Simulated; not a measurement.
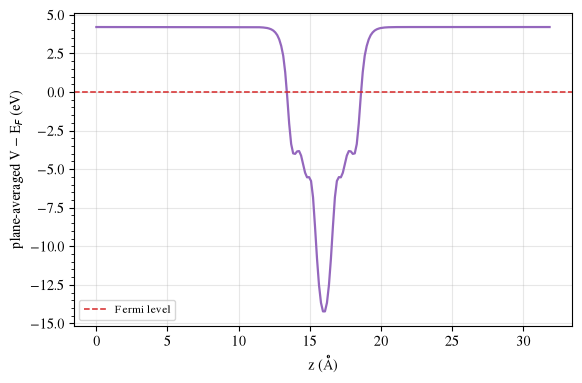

*WSe2 (slab). Plane average of the electrostatic potential (local pseudopotential plus Hartree) felt by an electron across the slab.*

A point of a scan over the structure, not its minimum; not relaxed (largest force 0.9 eV/Å); PAW files of the earlier set (soft_1).

Computed with an electronic-structure code, DFT PBE+D3(BJ), scalar-relativistic, plane waves, PAW.

Q: How far above the Fermi level of the calculation is the vacuum level?

A: 4.2 eV. The slab has a gap, so the Fermi level lies inside it and this isn't a work function in the metallic sense.

Q: How thick is the slab, and how wide the vacuum?

A: The outermost nuclei are 3.5 Å apart, in 3 atomic planes; the vacuum between periodic images is 28.5 Å wide.

Timing: the PBE+D3(BJ) single point behind this (3 atoms in its input) needed 16 s (wall time) on one thread of Arm Neoverse V2, with a peak memory of 0.46 GiB. The host was shared with other jobs. The program was a development build.
